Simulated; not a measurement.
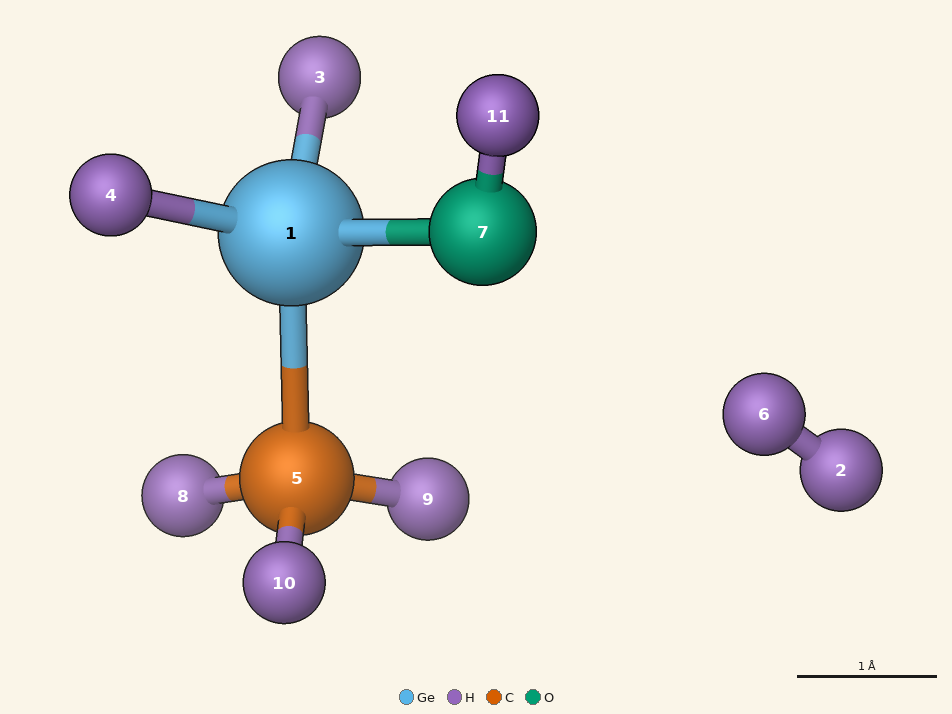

Atoms carry their numbers in the input. The geometry was computed by an optimisation with PBE0-D4/def2-TZVP.

List the bonds and their lengths.

```json
{"bond": "Ge1–H3", "length (Å)": "1.545"}
{"bond": "Ge1–H4", "length (Å)": "1.545"}
{"bond": "Ge1–C5", "length (Å)": "1.936"}
{"bond": "Ge1–O7", "length (Å)": "1.789"}
{"bond": "H2–H6", "length (Å)": "0.749"}
{"bond": "C5–H8", "length (Å)": "1.091"}
{"bond": "C5–H9", "length (Å)": "1.090"}
{"bond": "C5–H10", "length (Å)": "1.090"}
{"bond": "O7–H11", "length (Å)": "0.959"}
```

Timing: the PBE0-D4/def2-TZVP run behind this (11 atoms in its input) took 67 s of wall time on 4 threads of Arm Neoverse V2. The host was shared, so the time is rough. The program was a development build.
